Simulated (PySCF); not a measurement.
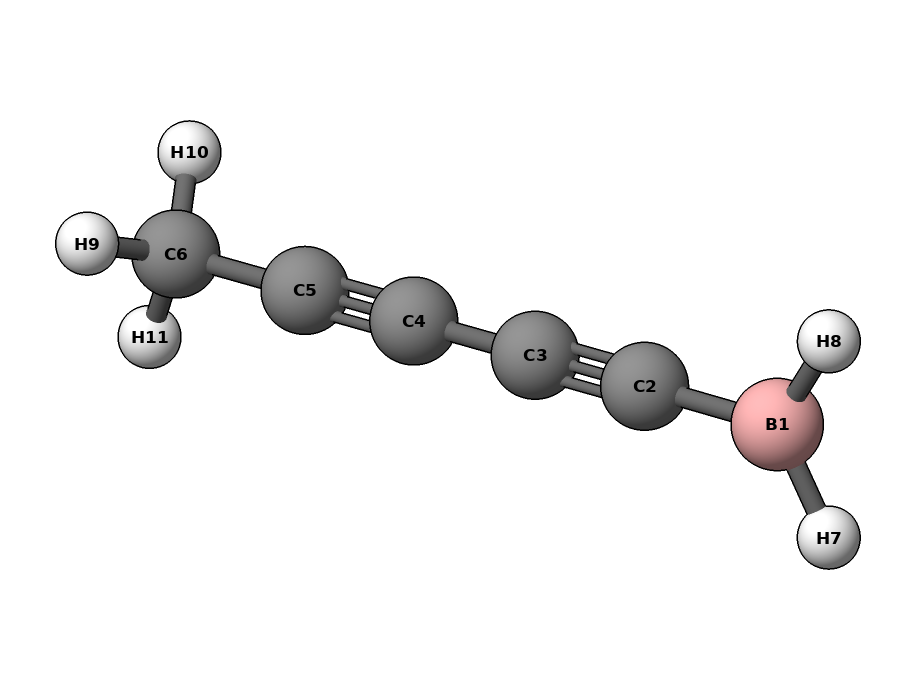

The questions are on isotropic NMR shieldings of the C atoms. The geometry was computed by an optimisation with GFN2-xTB. No frequency run is at hand to confirm it as a minimum. Properties computed with GIAO PBE0/pcSseg-1 NMR shielding, non-relativistic, gas phase (PySCF 2.14.0).

Give the isotropic NMR shieldings of the C atoms atom by atom.

| atom | σ (ppm) |
| --- | --- |
| C2 | 93.2 |
| C3 | 38.5 |
| C4 | 115.4 |
| C5 | 69.4 |
| C6 | 179.5 |

The geometry is semi-empirical. Around B such bond lengths and angles can be off by a tenth of an ångström or more and by several degrees, and values that hang on the shape move with them.

Timing: the PBE0/pcSseg-1 NMR shielding run behind this (11 atoms in its input) took 9 s on one thread (processor not recorded).
